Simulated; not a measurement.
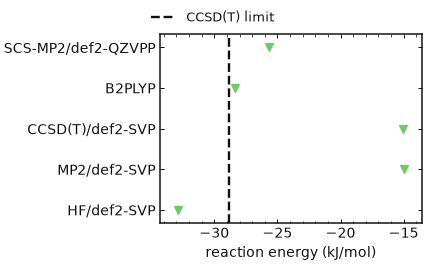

Electronic reaction energy of CH₃ClGeO (C[O][Ge][Cl]) [singlet] + HBr (Br) → GeBrCl ([Cl][Ge][Br]) [singlet] + CH₄O (CO) (SMILES in brackets) at several levels (functionals in def2-TZVPP unless a basis is named), isolated molecules at PBE0-D4 triple-zeta geometries, minima by their frequencies, no zero-point or thermal terms. The line is frozen-core CCSD(T) at the basis limit (MP2 extrapolated from triple and quadruple zeta, plus CCSD(T) less MP2 in a smaller set). B2PLYP holds a correlation term that converges slowly with the basis, so part of the distance to the limit is basis error. No dispersion term is added to B2PLYP. The distance of SCS-MP2/def2-QZVPP, CCSD(T)/def2-SVP, MP2/def2-SVP and HF/def2-SVP to the limit includes basis error. The limit lies 5.6 kJ/mol from CCSD(T)/def2-TZVPP, so the line itself is uncertain by a part of that.

Question: What range do the values span, the line included?

Answer: From −32.9 kJ/mol (HF/def2-SVP) to −15.0 kJ/mol (MP2/def2-SVP).

Question: What do zero-point energy and temperature add?

Answer: Zero-point change 11.1 kJ/mol; at 298.15 K and 1 bar the CCSD(T) limit plus thermal terms gives an enthalpy of reaction of −19.4 and a free energy of −24.5 kJ/mol (harmonic PBE0-D4 modes, ideal gas).

Known limits of this run: no scalar relativity up to krypton; outer-core shells are correlated without core-valence functions, which makes the correlated values less sure; one conformer of each flexible molecule.
